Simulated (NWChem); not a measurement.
## SiH2: energy and gradient calculation

- system: SiH2, SMILES [SiH2]
- method: HF/3-21G, RHF (NWChem 7.3.0)

The geometry comes from this level: PBE0-D4/def2-TZVP.

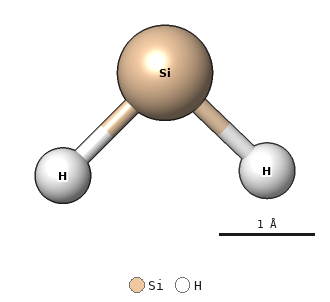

Fig. 1: The structure as given in the input (ball-and-stick view, seen at a tilt). Bond lengths as drawn: H–Si 1.53 Å.

### Input file
```python
from ase.io import read
from ase.calculators.nwchem import NWChem

system = read('h2si.xyz')

calc = NWChem(
    label='h2si',
    theory='scf',
    memory='2200 mb',
    basis='3-21G',
    basispar='spherical bse',
    scf={'nopen': '0', 'rhf': None, 'thresh': '1e-08', 'maxiter': '80'},
)
system.calc = calc

forces = system.get_forces()
print("Total energy (eV):", round(system.get_potential_energy(), 6))
print("forces (eV/A):")
for s, f in zip(system.symbols, forces):
    print(f"{s:2s} {f[0]:10.5f} {f[1]:10.5f} {f[2]:10.5f}")
print("dipole (e A):", system.get_dipole_moment().round(4))
```

### File h2si.xyz
```
3
H2Si
Si    -0.491200     0.468600    -0.213600
H      0.840300     0.578600     0.522500
H     -0.349100    -1.047200    -0.308900
```

### File h2si.nwi
```
title "h2si"

permanent_dir h2si

scratch_dir h2si

start h2si

geometry units angstrom nocenter noautosym noautoz
  Si -4.9120000000000003e-01 4.6860000000000002e-01 -2.1360000000000001e-01
  H  8.4030000000000005e-01 5.7860000000000000e-01 5.2249999999999996e-01
  H  -3.4910000000000002e-01 -1.0471999999999999e+00 -3.0890000000000001e-01
end

memory 2200 mb

basis spherical bse noprint
   * library 3-21G
end

scf
  nopen 0
  rhf
  thresh 1e-08
  maxiter 80
end

task scf gradient
```

Run on 1 thread of AMD EPYC (Zen 3), 64 GiB of memory available, shared host.

Command:
```bash
export ASE_NWCHEM_COMMAND="nwchem PREFIX.nwi > PREFIX.nwo"
python run.py
```

### The program's output
```
Total energy (eV): -7850.051391
forces (eV/A):
Si    0.04448   -0.04283    0.01928
H     0.08264    0.16450    0.06361
H    -0.12712   -0.12166   -0.08294
dipole (e A): [ 0.0799 -0.0762  0.0348]
```

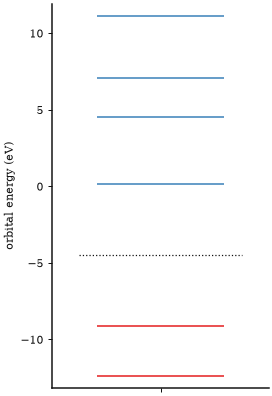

Fig. 2: Orbital energies near the frontier; the dotted line parts filled from empty levels, and levels within 0.02 eV of each other stand side by side. Highest filled −9.14 eV, lowest empty 0.12 eV, 9.26 eV apart.

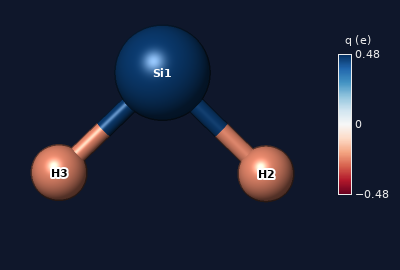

Fig. 3: Mulliken charges, as the colour of each atom (ball-and-stick view, seen on its broad side; atoms are numbered from 1 in the order of the input). By element: Si +0.46 and H −0.23 e.

### Results in brief

- outcome: converged
- total energy: −288.484070 hartree
- basis functions: 17
- largest force: 0.195 eV/Å
- HOMO: −9.14 eV
- LUMO: 0.12 eV
- dipole moment: 0.56 D
- wall time: 1.6 s
- peak memory: 0.096 GiB
